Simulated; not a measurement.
## Electronic structure of C$_{2}$H$_{3}$F$_{2}$NSi in real space

The calculation's input:

```
crystal:
  periodic: [false, false, false]
  atoms:
    - { symbol: C, position_ang: [-1.3825, -1.3112, 1.3032] }
    - { symbol: C, position_ang: [-0.5448, -0.7113, 0.5322] }
    - { symbol: "N", position_ang: [0.2311, -0.2069, -0.1658] }
    - { symbol: Si, position_ang: [1.2188, 1.0033, -1.0506] }
    - { symbol: F, position_ang: [1.6516, 2.112, -0.0446] }
    - { symbol: F, position_ang: [0.1573, 1.6684, -2.1226] }
    - { symbol: H, position_ang: [-2.3131, -1.6669, 0.8675] }
    - { symbol: H, position_ang: [-1.2358, -1.3174, 2.3534] }
    - { symbol: H, position_ang: [0.89205, -0.79442, -0.71313] }
basis:
  gaussian: { orbitals: def2-SVP }
hamiltonian:
  xc: pbe0
relax:
  f_tol: 0.02
  max_steps: 50
output:
  orbitals: {}
```

Launched as:

```sh
dft run input.yaml --threads 2 --pin off --max-ram 3072MiB --backend cpu --events-out ev --progress --plain --runs-dir out
```

The fields are those of the relaxed geometry.

All numbers below come from RKS PBE0/def2-SVP.

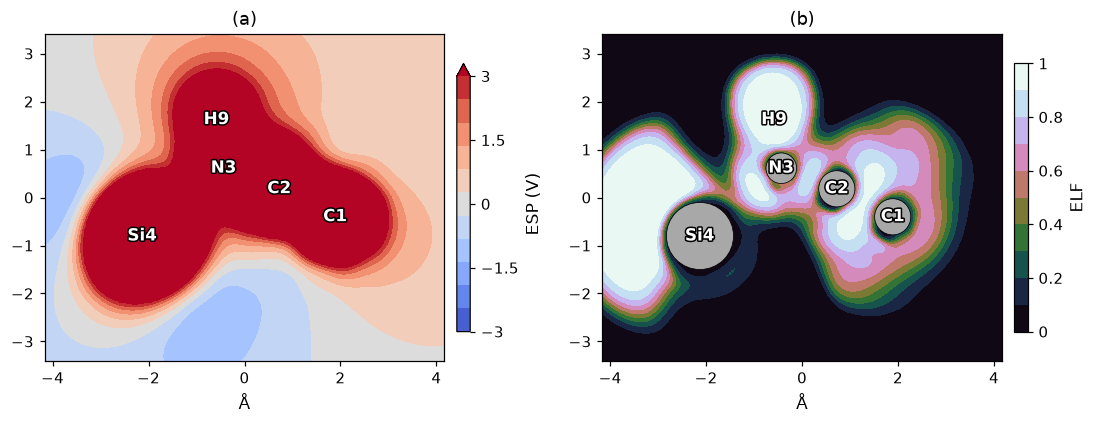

Figure 1. (a) molecular electrostatic potential; (b) ELF on the plane of atoms C2, N3 and H9. Grey discs cover the atomic cores in the ELF map.

**What does the map show?**

The section cuts through C, N, Si and H sites. C–N (1.23 Å): the ELF peaks at about 0.90 between the atoms (a short, multiple covalent bond). C–C (1.30 Å): the ELF peaks at about 0.90 between the atoms (a multiple bond). N–H (1.02 Å): the ELF climbs to about 1 towards the hydrogen, as it does in any bond to H (an ordinary covalent bond to hydrogen). The ELF also peaks beside Si4, away from the bonds: lone-pair regions. In this plane, outside the dense part of the molecule, the potential is most negative (−1.3 V) near F5 and F6, which lies off the plane.

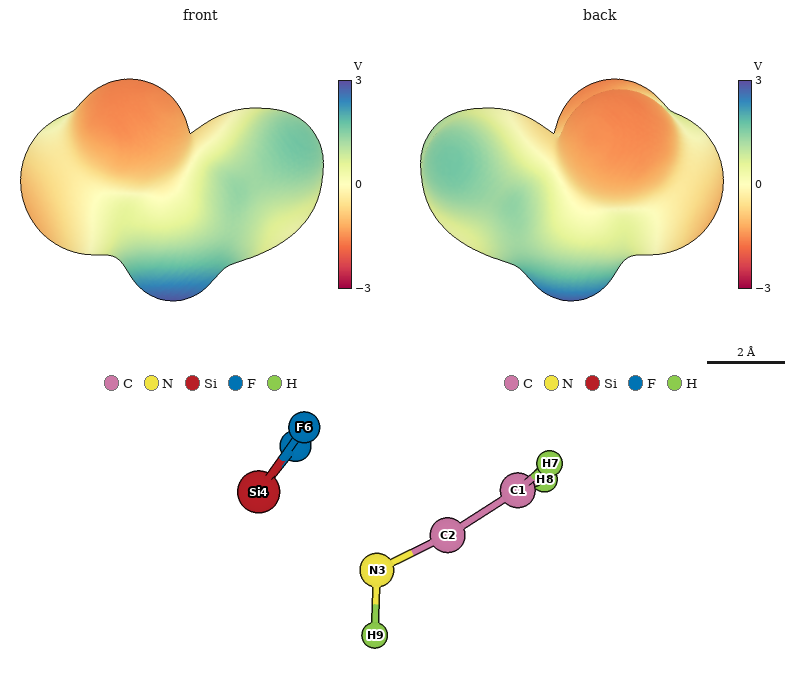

Figure 2. The molecular electrostatic potential painted on the density surface at 0.002 e/bohr³, seen from the front and from behind; the colour scale runs from red (negative) to blue (positive). The bare structure is drawn below in the same view.

**Which sites attract a positive test charge, and which a negative one?**

A positive charge is drawn to the negative regions and a negative charge to the positive ones. The most negative region (about −1.6 V) lies over F5 and F6, the most positive (about +2.8 V) over H9.

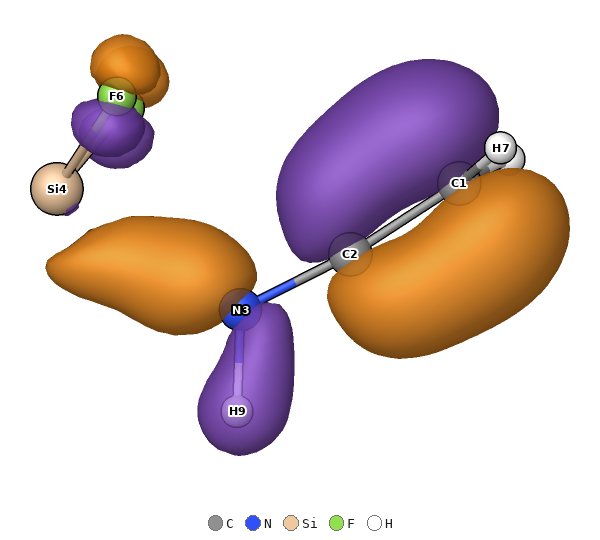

Figure 3. The HOMO−1 at ±0.15 Å⁻³ᐟ² (orange and purple are the two phases), seen across its widest extent.

**Describe this orbital and give its energy.**

It lies mainly on C1 (about 40 %), C2 (about 25 %), N3 (about 10 %) and Si4 (about 5 %); π-bonding across C1–C2. Its energy is −8.58 eV.

Time and hardware: the PBE0/def2-SVP relaxation behind this (9 atoms in its input) needed 41 s of wall time on 2 threads of Arm Neoverse V1, with a peak memory of 0.22 GiB. The host was shared with other jobs. The program was a development build.
